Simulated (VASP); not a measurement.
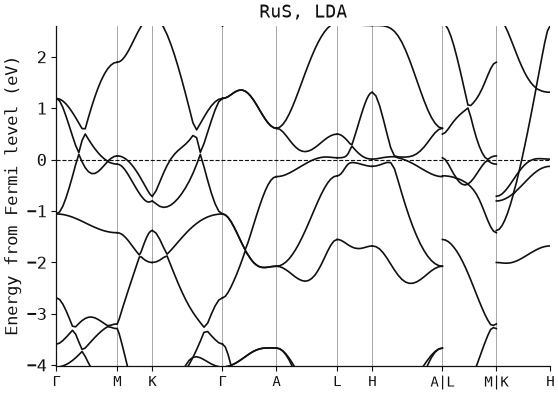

Band structure. Energies are counted from the Fermi level.

> What lattice type does the k path imply?

A hexagonal (primitive) lattice: the path Γ–M–K–Γ–A–L–H–A|L–M|K–H runs through the special points of its Brillouin zone.

System: RuS, space group P-6m2 (No. 187), 2 atoms in the cell.

```cif
data_structure
_symmetry_space_group_name_H-M 'P-6m2'
_symmetry_Int_Tables_number 187
_cell_length_a 3.3690
_cell_length_b 3.3690
_cell_length_c 3.2879
_cell_angle_alpha 90.000
_cell_angle_beta 90.000
_cell_angle_gamma 120.000
_cell_volume 32.32
loop_
_atom_site_label
_atom_site_type_symbol
_atom_site_symmetry_multiplicity
_atom_site_Wyckoff_symbol
_atom_site_fract_x
_atom_site_fract_y
_atom_site_fract_z
_atom_site_occupancy
Ru1 Ru 1 a 0.00000 0.00000 0.00000 1
S1 S 1 f 0.66667 0.33333 0.50000 1
```

Computed with VASP: LDA, VASP PAW LDA potentials, release 64 (Ru_pv, S), no spin polarisation, no spin-orbit coupling, 7×7×6 k mesh, 520 eV cutoff, Fermi-Dirac smearing of 0.05 eV.

> Metal, semiconductor or insulator?

A metal: bands cross the Fermi level along this path.

With so many states at the Fermi level a magnetic or distorted state may lie lower. The k mesh is thin for a metal, so its Fermi level is uncertain by some hundredths of an eV. The cell was built from a pattern and not relaxed, so its bond lengths can be off. Bands are joined in order of energy, so crossings between the computed points show as kinks or gaps.

Run time: the LDA band structure behind this (2 atoms in its input) took 35 s of wall time on one MPI rank of Intel Xeon Platinum 8488C (Sapphire Rapids). The command was `mpirun -np 1 vasp_std > vasp.out`. The host was shared with other jobs, which can slow a run.
